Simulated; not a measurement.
Run report: B₄O₂, geometry relaxation

- system: B₄O₂, multiplicity 3, SMILES [O+]#[B-]B=B[B-]#[O+]
- method: UKS PBE-D4/def2-SVPD

The geometry comes from this level: GFN2-xTB. Figures and captions count atoms from 1; the log counts them from 0 in places.

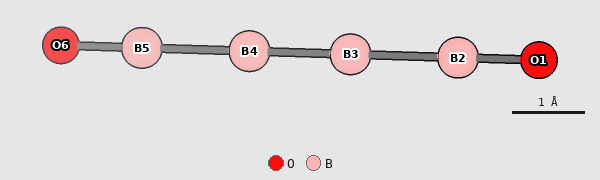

The input geometry (ball-and-stick view, seen at a tilt; atoms are numbered from 1 in the order of the input). Bond lengths as drawn: B–B 1.50 to 1.59 Å and B–O 1.20 Å.

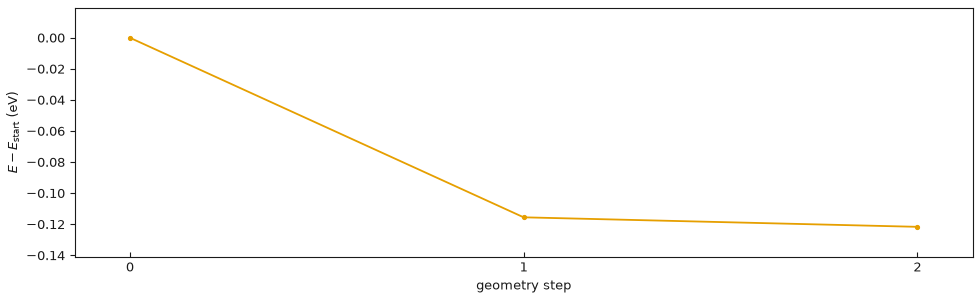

Progress of the relaxation, step by step (the first geometry is step 0 here and step 1 in the log).

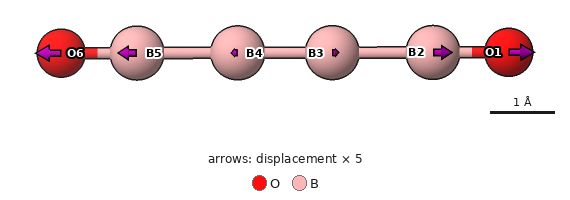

The starting structure with the displacements as pink arrows, magnified 5 times (ball-and-stick view, seen on its broad side). The two geometries are laid on each other by the best rigid fit. The largest moves after the best rigid fit, 0.086 Å, are those of O1 and O6. By element the largest moves are O 0.086 Å, B 0.064 Å. Among the contacts that change: B3–B4 1.497 → 1.543 Å, B2–B3 1.592 → 1.633 Å, B5–O6 1.198 → 1.220 Å. Over 2 geometry steps the energy falls by 0.122 eV. The largest force component goes from 1.9 to 0.016 eV/Å. (Atoms are counted from 1 in the order of the input.)

The input that produced these results follows, with the program's output.

### Input file
```yaml
crystal:
  periodic: [false, false, false]
  atoms:
    - { symbol: O, position_ang: [0.0, 0.0, -3.53831] }
    - { symbol: B, position_ang: [0.0, 0.0, -2.33994] }
    - { symbol: B, position_ang: [0.0, 0.0, -0.74833] }
    - { symbol: B, position_ang: [0.0, 0.0, 0.74824] }
    - { symbol: B, position_ang: [0.0, 0.0, 2.34001] }
    - { symbol: O, position_ang: [0.0, 0.0, 3.53833] }
magnetization:
  spin_polarized: true
  initial_magnetization: 2
basis:
  gaussian: { orbitals: def2-SVPD }
hamiltonian:
  xc: pbe
  dispersion: d4
relax:
  f_tol: 0.03
  max_steps: 200
```

Command:
```bash
dft run input.yaml --threads 8 --pin off --max-ram 22528MiB --backend cpu --events-out ev --progress --plain --runs-dir out
```

### Output
```
The last accepted step is kept in [file] (removed where the run ends without a failure and the disk answers)
Engine: dft, x86_64-unknown-linux-gnu
Functional definition: PBE
  parameter kappa = 0.804
  parameter beta = 0.06672455060314922
  exchange = pbe_x(kappa = kappa, mu = beta*pi^2/3)
  correlation = pbe_c(beta = beta)
1006 factors; their error is unknown
mean field evaluation 1: about -6772.2225 eV, gradient 5.8e1 eV
mean field evaluation 2: about -6555.9117 eV, gradient 1.9e2 eV
mean field evaluation 4: about -6784.3132 eV, gradient 1.0e1 eV
mean field evaluation 8: about -6785.1108 eV, gradient 1.7e-1 eV
mean field evaluation 16: about -6785.0773 eV, gradient 5.0e-4 eV
a density is far from that of the atoms, so the factors are made again for it
1390 factors; integrals over basis functions are off by at most 1.5e-4 eV
mean field -6785.07729307 eV, -249.3469914296 hartree, gradient 1.5e-5 eV, S^2 2.005308; 0 other end points of the search recorded, 0 dependent functions left out
the calculation of the forces begins
reference -6785.07735375 eV, -249.3469936596 hartree; 19, 17 occupied and 107, 109 virtual orbitals, 1390 factors
relax step   1: F+E_penalty+E_count = -6785.20982326 eV  Δ(F+E_penalty+E_count) = +0.000e0 eV  max|allowed force component| = 1.929e0 eV/Å  Δτ_max = 0.0000 Å  (54 SCF iters, accepted)
these checks for a lower state are left out or cut short: starts, cluster_reference, orbital_swaps, neighbouring_geometries, increment
1006 factors; their error is unknown
mean field evaluation 32: about -6785.1949 eV, gradient 1.3e-5 eV
mean field -6785.19488218 eV, -249.3513127499 hartree, gradient 1.3e-5 eV, S^2 2.005659; 0 other end points of the search recorded, 0 dependent functions left out
the calculation of the forces begins
reference -6785.19494060 eV, -249.3513148968 hartree; 19, 17 occupied and 107, 109 virtual orbitals, 1006 factors
relax step   2: F+E_penalty+E_count = -6785.32534525 eV  Δ(F+E_penalty+E_count) = -1.155e-1 eV  max|allowed force component| = 2.667e-1 eV/Å  Δτ_max = 0.0660 Å  (37 SCF iters, accepted)
these checks for a lower state are left out or cut short: starts, cluster_reference, orbital_swaps, neighbouring_geometries, increment
1006 factors; their error is unknown
mean field -6785.20165286 eV, -249.3515615678 hartree, gradient 1.6e-5 eV, S^2 2.005769; 0 other end points of the search recorded, 0 dependent functions left out
the calculation of the forces begins
reference -6785.20171069 eV, -249.3515636931 hartree; 19, 17 occupied and 107, 109 virtual orbitals, 1006 factors
relax step   3: F+E_penalty+E_count = -6785.33146806 eV  Δ(F+E_penalty+E_count) = -6.123e-3 eV  max|allowed force component| = 1.595e-2 eV/Å  Δτ_max = 0.0196 Å  (36 SCF iters, accepted)
1006 factors; their error is unknown
mean field evaluation 64: about -6785.2017 eV, gradient 1.6e-5 eV
mean field -6785.20165286 eV, -249.3515615678 hartree, gradient 1.6e-5 eV, S^2 2.005769; 1 other end points of the search recorded, 0 dependent functions left out
the calculation of the forces begins
reference -6785.20171069 eV, -249.3515636931 hartree; 19, 17 occupied and 107, 109 virtual orbitals, 1006 factors
Total energy: -6785.33152589 eV, -249.3563343136 hartree
Atom 0 at    -0.000000    -0.000000    -3.623928 Å, force    -0.000000     0.000000    -0.002562 eV/Å
Atom 1 at     0.000000    -0.000000    -2.404259 Å, force     0.000000    -0.000000    -0.015945 eV/Å
Atom 2 at     0.000000    -0.000000    -0.771500 Å, force     0.000000    -0.000000     0.007021 eV/Å
Atom 3 at     0.000000     0.000000     0.771497 Å, force     0.000000     0.000000    -0.006887 eV/Å
Atom 4 at    -0.000000     0.000000     2.404262 Å, force    -0.000000     0.000000     0.015707 eV/Å
Atom 5 at    -0.000000    -0.000000     3.623929 Å, force    -0.000000    -0.000000     0.002666 eV/Å
Dipole moment:    -0.000000    -0.000000     0.000002 e Å
```

### Trajectory as extended XYZ (Å, eV, eV/Å), 3 frames, from step=1 to step=3
```
6
Properties=species:S:1:pos:R:3:forces:R:3 step=1 energy=-6785.20982
O     0.0000    0.0000   -3.5383    0.0000   0.0000  -1.9245
B     0.0000    0.0000   -2.3399    0.0000   0.0000   0.8688
B     0.0000    0.0000   -0.7483    0.0000   0.0000  -0.6525
B     0.0000    0.0000    0.7482    0.0000   0.0000   0.6565
B     0.0000    0.0000    2.3400    0.0000   0.0000  -0.8773
O     0.0000    0.0000    3.5383    0.0000   0.0000   1.9289
6
Properties=species:S:1:pos:R:3:forces:R:3 step=2 energy=-6785.32535
O     0.0000    0.0000   -3.6044    0.0000   0.0000  -0.2660
B     0.0000    0.0000   -2.3877    0.0000   0.0000  -0.0186
B     0.0000    0.0000   -0.7664    0.0000   0.0000  -0.0741
B     0.0000    0.0000    0.7664    0.0000   0.0000   0.0754
B     0.0000    0.0000    2.3877    0.0000   0.0000   0.0166
O     0.0000    0.0000    3.6044    0.0000   0.0000   0.2667
6
Properties=species:S:1:pos:R:3:forces:R:3 step=3 energy=-6785.33147
O     0.0000    0.0000   -3.6239    0.0000   0.0000  -0.0026
B     0.0000    0.0000   -2.4043    0.0000   0.0000  -0.0159
B     0.0000    0.0000   -0.7715    0.0000   0.0000   0.0070
B     0.0000    0.0000    0.7715    0.0000   0.0000  -0.0069
B     0.0000    0.0000    2.4043    0.0000   0.0000   0.0157
O     0.0000    0.0000    3.6239    0.0000   0.0000   0.0027
```

### Results in brief

```csv
quantity,value
outcome,converged
total energy,−6785.3315 eV
mean-field energy,−6785.2017 eV
⟨S²⟩,2.006
SCF solution under orbital rotations,stable
largest force (length of the vector) at the end,0.016 eV/Å
hardware,"8 threads of AMD EPYC (Zen 3), 189 GiB of memory available, shared host"
wall time,32 s (CPU time 83 s)
peak memory,0.28 GiB
```
